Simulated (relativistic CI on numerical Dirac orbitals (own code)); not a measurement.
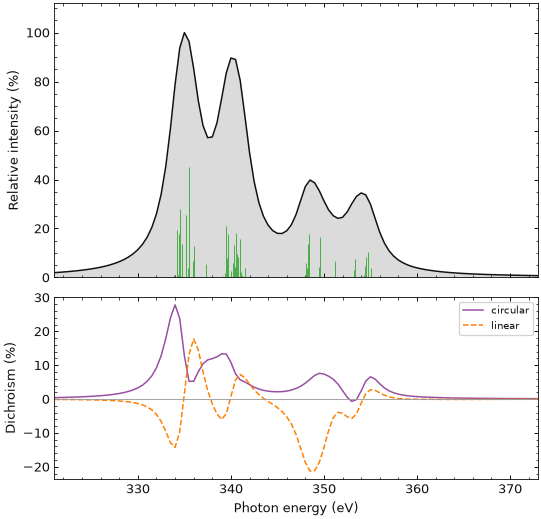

Computed core-level spectrum (absorption) of an ion of charge +3 in a field of Oh symmetry with 10Dq = 42,550 cm⁻¹. Sticks are the strongest transitions, on a scale of their own. Multiplet model: relativistic Dirac–Coulomb–Breit theory, one configuration a step, Slater integrals scaled by 0.9, 300 K, Voigt broadening (Lorentzian 3 eV, Gaussian 0.4 eV full widths), computed with a radial Dirac CI code. Dichroism is for the ground state at zero temperature, magnetised by an exchange field of 10 meV on Sz (linear: z less the mean of x and y).

> Identify the element and the shell or line.

M₂,₃ X-ray absorption of Zr IV (Zr³⁺), initial configuration [Kr] 4d. The main maxima lie at 335.1 eV (100), 340.2 eV (90), 348.6 eV (40) and 354.1 eV (35), heights in % of the largest; the centroid is at 341.3 eV. The ground state has S = 0.50. The circular dichroism (Δm = −1 less Δm = +1) is largest at 334.0 eV, 28 % of the isotropic maximum. The magnetised ground state has ⟨Lz⟩ = 1.00 and ⟨Sz⟩ = −0.50.

Note: free-ion energies, so absolute edge positions are off by a few eV from solids.
